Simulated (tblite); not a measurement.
# Geometry relaxation, with input and output: C$_{11}$H$_{20}$O$_{2}$

C$_{11}$H$_{20}$O$_{2}$, computed with GFN2-xTB geometry optimisation, gas phase (tblite 0.8.0).

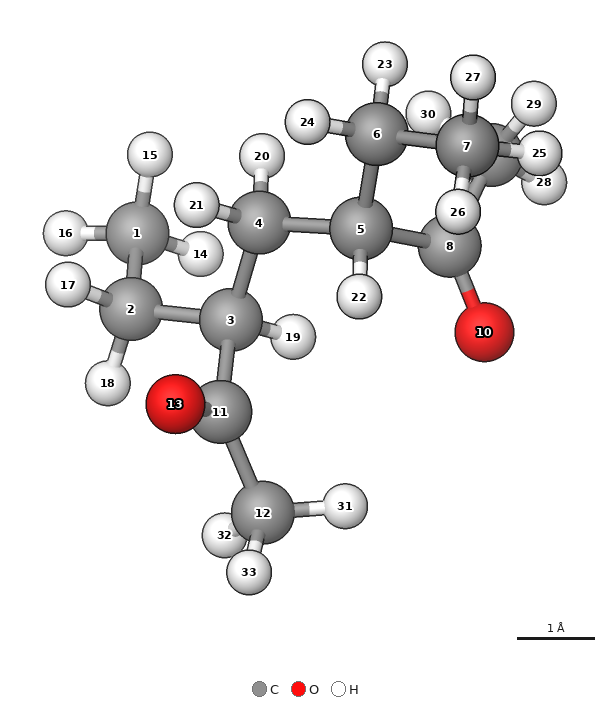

Fig. 1: The structure as given in the input (ball-and-stick view, seen at a tilt; atoms are numbered from 1 in the order of the input). Bond lengths as drawn: C–C 1.50 to 1.55 Å, C–H 1.09 to 1.11 Å and C–O 1.23 to 1.24 Å.

## The input
```
{"job": {"xc": "GFN2-xTB", "basis": "xTB", "kind": "relax"}, "charge": 0, "multiplicity": 1}
C      2.761300    -1.721100     1.126100
C      2.669700    -0.226200     0.805600
C      1.427400     0.158000     0.022000
C      0.124300     0.032900     0.843900
C     -1.165500     0.374200     0.085900
C     -2.383600     0.381400     1.019300
C     -3.632900     0.939900     0.355700
C     -1.329700    -0.571200    -1.100800
C     -1.861900    -1.969200    -0.859000
O     -0.989700    -0.230300    -2.231500
C      1.600200     1.597800    -0.464600
C      2.112800     1.785600    -1.865000
O      1.370200     2.564300     0.279900
H      2.682700    -2.316600     0.210300
H      1.955000    -2.021200     1.812900
H      3.706700    -1.949500     1.618200
H      2.723200     0.342600     1.754900
H      3.569000     0.039900     0.244400
H      1.348100    -0.480300    -0.858900
H      0.047300    -0.997300     1.238800
H      0.194400     0.682700     1.738100
H     -1.072300     1.389600    -0.336600
H     -2.578300    -0.616100     1.417600
H     -2.161200     1.000600     1.894200
H     -3.943000     0.331800    -0.490500
H     -3.479500     1.959300     0.014000
H     -4.458500     0.959000     1.077700
H     -1.752700    -2.561100    -1.766500
H     -2.926200    -1.925500    -0.607000
H     -1.299500    -2.450700    -0.054300
H      1.419600     1.350200    -2.577500
H      3.095100     1.321300    -1.964500
H      2.210800     2.857000    -2.083600
```

The first line tells a small driver script what to run in tblite; the rest is the geometry in Å.

Machine: 1 CPU thread, shared host.

Run as:
```bash
OMP_NUM_THREADS=1 python <driver script> task.json out
```

## What the program printed
```
step      E/eV     max force
  0   -1139.60017    2.483
  1   -1139.63748    3.072
  2   -1139.70794    0.316
  3   -1139.71338    0.172
  4   -1139.72429    0.387
  5   -1139.72923    0.368
  6   -1139.73361    0.169
  7   -1139.73733    0.138
  8   -1139.73994    0.195
  9   -1139.74300    0.158
 10   -1139.74542    0.111
 11   -1139.74765    0.120
 12   -1139.74936    0.115
 13   -1139.75052    0.068
 14   -1139.75129    0.056
 15   -1139.75195    0.082
 16   -1139.75254    0.082
 17   -1139.75300    0.048
 18   -1139.75333    0.035
 19   -1139.75333    0.035
 20   -1139.75348    0.037
 21   -1139.75389    0.084
 22   -1139.75404    0.063
 23   -1139.75423    0.077
 24   -1139.75481    0.063
 25   -1139.75508    0.044
 26   -1139.75564    0.064
 27   -1139.75617    0.076
 28   -1139.75677    0.089
 29   -1139.75732    0.070
 30   -1139.75790    0.044
 31   -1139.75863    0.073
 32   -1139.75930    0.074
 33   -1139.76011    0.071
 34   -1139.76086    0.059
 35   -1139.76162    0.056
 36   -1139.76245    0.077
 37   -1139.76350    0.079
 38   -1139.76462    0.075
 39   -1139.76547    0.061
 40   -1139.76600    0.049
 41   -1139.76643    0.052
 42   -1139.76687    0.054
 43   -1139.76729    0.052
 44   -1139.76768    0.047
 45   -1139.76813    0.050
 46   -1139.76873    0.061
 47   -1139.76939    0.065
 48   -1139.76988    0.042
 49   -1139.77017    0.043
 50   -1139.77042    0.039
 51   -1139.77082    0.045
 52   -1139.77123    0.048
 53   -1139.77164    0.042
 54   -1139.77201    0.038
 55   -1139.77241    0.043
 56   -1139.77282    0.047
 57   -1139.77314    0.035
 58   -1139.77336    0.029
 59   -1139.77356    0.029
 60   -1139.77379    0.031
 61   -1139.77404    0.027
 62   -1139.77425    0.024
 63   -1139.77443    0.024
 64   -1139.77461    0.031
 65   -1139.77482    0.034
 66   -1139.77505    0.036
 67   -1139.77528    0.029
 68   -1139.77549    0.028
 69   -1139.77567    0.021
 70   -1139.77581    0.023
 71   -1139.77596    0.025
 72   -1139.77612    0.025
 73   -1139.77627    0.026
 74   -1139.77639    0.024
 75   -1139.77653    0.031
 76   -1139.77671    0.033
 77   -1139.77696    0.038
 78   -1139.77727    0.040
 79   -1139.77759    0.036
 80   -1139.77788    0.031
 81   -1139.77812    0.028
 82   -1139.77829    0.026
 83   -1139.77840    0.017
 84   -1139.77847    0.018
 85   -1139.77855    0.022
 86   -1139.77864    0.027
 87   -1139.77872    0.030
 88   -1139.77880    0.021
 89   -1139.77890    0.021
 90   -1139.77905    0.032
 91   -1139.77921    0.024
 92   -1139.77934    0.038
 93   -1139.77942    0.022
 94   -1139.77947    0.019
 95   -1139.77952    0.013
 96   -1139.77956    0.011
 97   -1139.77959    0.009
 98   -1139.77961    0.008
 99   -1139.77962    0.007
100   -1139.77963    0.006
101   -1139.77965    0.009
102   -1139.77966    0.007
103   -1139.77968    0.008
104   -1139.77970    0.008
105   -1139.77972    0.009
106   -1139.77974    0.009
107   -1139.77977    0.009
108   -1139.77979    0.010
109   -1139.77982    0.011
110   -1139.77985    0.009
111   -1139.77987    0.008
112   -1139.77988    0.008
113   -1139.77990    0.009
114   -1139.77992    0.010
115   -1139.77993    0.008
116   -1139.77995    0.010
117   -1139.77997    0.009
118   -1139.77999    0.008
119   -1139.78000    0.008
120   -1139.78001    0.007
121   -1139.78003    0.008
122   -1139.78005    0.011
123   -1139.78008    0.014
124   -1139.78011    0.012
125   -1139.78014    0.014
126   -1139.78017    0.012
127   -1139.78020    0.012
128   -1139.78023    0.010
129   -1139.78025    0.009
130   -1139.78027    0.008
131   -1139.78029    0.009
132   -1139.78031    0.010
133   -1139.78033    0.009
134   -1139.78035    0.008
135   -1139.78036    0.009
136   -1139.78038    0.009
137   -1139.78039    0.011
138   -1139.78041    0.009
139   -1139.78043    0.010
140   -1139.78045    0.007
141   -1139.78047    0.007
142   -1139.78049    0.009
143   -1139.78052    0.012
144   -1139.78055    0.013
145   -1139.78058    0.013
146   -1139.78060    0.009
147   -1139.78062    0.007
148   -1139.78063    0.007
149   -1139.78065    0.009
150   -1139.78066    0.008
151   -1139.78066    0.005
152   -1139.78067    0.006
153   -1139.78067    0.005
154   -1139.78068    0.004
155   -1139.78068    0.004
```

## Trajectory as extended XYZ (Å, eV, eV/Å), 3 of the 12 frames kept, from step=0 to step=155
```
33
Properties=species:S:1:pos:R:3:forces:R:3 step=0 energy=-1139.60017
C     2.7613   -1.7211    1.1261   -0.4070  -0.0950   0.1340
C     2.6697   -0.2262    0.8056    0.5860  -0.1300   0.8260
C     1.4274    0.1580    0.0220   -0.7640   0.4210  -0.3880
C     0.1243    0.0329    0.8439    0.3020  -0.3330   0.7760
C    -1.1655    0.3742    0.0859   -0.1750   0.1530  -0.3970
C    -2.3836    0.3814    1.0193    0.1270  -0.0080   0.3000
C    -3.6329    0.9399    0.3557   -0.3550  -0.0700   0.1920
C    -1.3297   -0.5712   -1.1008    0.4450   0.2220  -1.3080
C    -1.8619   -1.9692   -0.8590    0.0580   0.1750   0.1080
O    -0.9897   -0.2303   -2.2315   -0.3870  -0.2920   1.4300
C     1.6002    1.5978   -0.4646   -0.3760   1.8640   1.5550
C     2.1128    1.7856   -1.8650    0.0900   0.4130   0.1360
O     1.3702    2.5643    0.2799    0.4120  -1.9670  -1.4590
H     2.6827   -2.3166    0.2103    0.0330   0.1210   0.2250
H     1.9550   -2.0212    1.8129    0.2850   0.0630  -0.2960
H     3.7067   -1.9495    1.6182   -0.0690   0.0570  -0.1160
H     2.7232    0.3426    1.7549   -0.1720  -0.1650  -0.4010
H     3.5690    0.0399    0.2444   -0.0860   0.0780  -0.1420
H     1.3481   -0.4803   -0.8589    0.0230  -0.1220  -0.0880
H     0.0473   -0.9973    1.2388    0.0180   0.2970  -0.2370
H     0.1944    0.6827    1.7381    0.0190  -0.0650  -0.4950
H    -1.0723    1.3896   -0.3366    0.1090  -0.2160   0.0870
H    -2.5783   -0.6161    1.4176   -0.0060  -0.1040  -0.1540
H    -2.1612    1.0006    1.8942    0.1320   0.0810  -0.1180
H    -3.9430    0.3318   -0.4905    0.0350   0.0280  -0.0530
H    -3.4795    1.9593    0.0140    0.1050  -0.0050  -0.0520
H    -4.4585    0.9590    1.0777    0.1730  -0.0370  -0.1650
H    -1.7527   -2.5611   -1.7665    0.0140   0.0820   0.0110
H    -2.9262   -1.9255   -0.6070    0.2870  -0.0240   0.0830
H    -1.2995   -2.4507   -0.0543   -0.2460   0.1210  -0.0520
H     1.4196    1.3502   -2.5775   -0.0080  -0.1720   0.0030
H     3.0951    1.3213   -1.9645   -0.1720  -0.0910  -0.0450
H     2.2108    2.8570   -2.0836   -0.0270  -0.2810   0.1020
33
Properties=species:S:1:pos:R:3:forces:R:3 step=84 energy=-1139.77847
C     2.7394   -1.7664    1.1344   -0.0070   0.0000   0.0030
C     2.6580   -0.2707    0.8539    0.0060  -0.0080  -0.0070
C     1.4023    0.1291    0.0603    0.0090   0.0060   0.0040
C     0.1346    0.0690    0.9178    0.0050  -0.0040   0.0020
C    -1.1244    0.4449    0.1172   -0.0030   0.0000   0.0000
C    -2.3704    0.3846    1.0066   -0.0030   0.0030   0.0070
C    -3.6062    0.9202    0.2934   -0.0020   0.0040  -0.0040
C    -1.2403   -0.4446   -1.1079   -0.0100  -0.0050   0.0050
C    -1.6618   -1.8714   -0.8706    0.0040  -0.0060  -0.0030
O    -0.9900   -0.0299   -2.2148    0.0060   0.0010   0.0050
C     1.6095    1.5634   -0.4194    0.0010   0.0060  -0.0040
C     1.8630    1.7015   -1.8919   -0.0010   0.0000  -0.0060
O     1.5747    2.4986    0.3408   -0.0010  -0.0060  -0.0030
H     2.6780   -2.3331    0.2072   -0.0010   0.0060   0.0050
H     1.9372   -2.0912    1.7916   -0.0090   0.0030   0.0000
H     3.6853   -2.0027    1.6164   -0.0090   0.0030   0.0010
H     2.6767    0.2895    1.7907    0.0000  -0.0090  -0.0160
H     3.5386    0.0234    0.2769    0.0050   0.0050   0.0020
H     1.3031   -0.5333   -0.8044    0.0020   0.0060   0.0130
H     0.0150   -0.9274    1.3448    0.0100  -0.0080   0.0060
H     0.2440    0.7814    1.7382   -0.0030  -0.0020   0.0020
H    -1.0015    1.4721   -0.2437    0.0000   0.0070   0.0030
H    -2.5449   -0.6406    1.3373   -0.0060  -0.0020   0.0060
H    -2.1845    0.9883    1.8972    0.0020   0.0130   0.0050
H    -3.8156    0.3520   -0.6103   -0.0030  -0.0060  -0.0020
H    -3.4571    1.9586    0.0080    0.0020   0.0090   0.0020
H    -4.4752    0.8652    0.9450   -0.0010  -0.0020  -0.0020
H    -1.3984   -2.4816   -1.7309   -0.0010   0.0040  -0.0070
H    -2.7429   -1.9046   -0.7460    0.0100  -0.0010  -0.0060
H    -1.2024   -2.2734    0.0275    0.0020  -0.0140  -0.0080
H     0.9655    1.3832   -2.4227    0.0000  -0.0020  -0.0020
H     2.6773    1.0466   -2.1939    0.0010   0.0030  -0.0020
H     2.0965    2.7310   -2.1496   -0.0040  -0.0010  -0.0010
33
Properties=species:S:1:pos:R:3:forces:R:3 step=155 energy=-1139.78068
C     2.6984   -1.7699    1.1843   -0.0010  -0.0010   0.0000
C     2.6600   -0.2849    0.8449    0.0010   0.0020   0.0000
C     1.4046    0.1236    0.0563    0.0000   0.0020  -0.0010
C     0.1405    0.0740    0.9209    0.0010   0.0010   0.0000
C    -1.1195    0.4584    0.1265    0.0000  -0.0010   0.0000
C    -2.3657    0.3824    1.0153    0.0000  -0.0010   0.0000
C    -3.6070    0.9039    0.3006   -0.0010   0.0000   0.0000
C    -1.2355   -0.4091   -1.1151   -0.0010   0.0000  -0.0010
C    -1.6106   -1.8534   -0.9078   -0.0010   0.0000   0.0000
O    -1.0180    0.0379   -2.2165    0.0000   0.0010   0.0040
C     1.6166    1.5556   -0.4300   -0.0020   0.0010   0.0000
C     1.8347    1.6933   -1.9082    0.0000   0.0000   0.0020
O     1.6094    2.4902    0.3316    0.0010  -0.0010  -0.0010
H     2.6076   -2.3709    0.2818   -0.0020   0.0000  -0.0010
H     1.8956   -2.0422    1.8643   -0.0020   0.0000   0.0010
H     3.6423   -2.0158    1.6647    0.0020  -0.0010   0.0000
H     2.7102    0.3096    1.7585   -0.0010   0.0010   0.0010
H     3.5397   -0.0402    0.2440    0.0010   0.0010   0.0000
H     1.2952   -0.5413   -0.8049    0.0010  -0.0010   0.0000
H     0.0154   -0.9216    1.3485    0.0010   0.0010   0.0000
H     0.2590    0.7849    1.7413    0.0010   0.0000   0.0010
H    -1.0010    1.4919   -0.2183    0.0000   0.0000   0.0000
H    -2.5278   -0.6454    1.3453    0.0000  -0.0020  -0.0010
H    -2.1874    0.9886    1.9060    0.0010  -0.0010   0.0010
H    -3.8048    0.3373   -0.6068    0.0000  -0.0010  -0.0010
H    -3.4722    1.9464    0.0223    0.0010   0.0000  -0.0020
H    -4.4775    0.8320    0.9485   -0.0010   0.0000   0.0010
H    -1.4047   -2.4184   -1.8137    0.0010   0.0010   0.0020
H    -2.6761   -1.9191   -0.6961    0.0020   0.0000   0.0000
H    -1.0697   -2.2836   -0.0699   -0.0020   0.0000  -0.0020
H     0.9280    1.3699   -2.4199    0.0000  -0.0010   0.0000
H     2.6469    1.0438   -2.2273    0.0010   0.0000  -0.0020
H     2.0564    2.7241   -2.1715    0.0010  -0.0010   0.0010
```

## Key numbers

```csv
quantity,value
outcome,converged
total energy,−1139.7807 eV
wall time,2 s
peak memory,0.24 GiB
```

Hardware: one thread of Arm Neoverse V1. The machine was shared with other jobs.
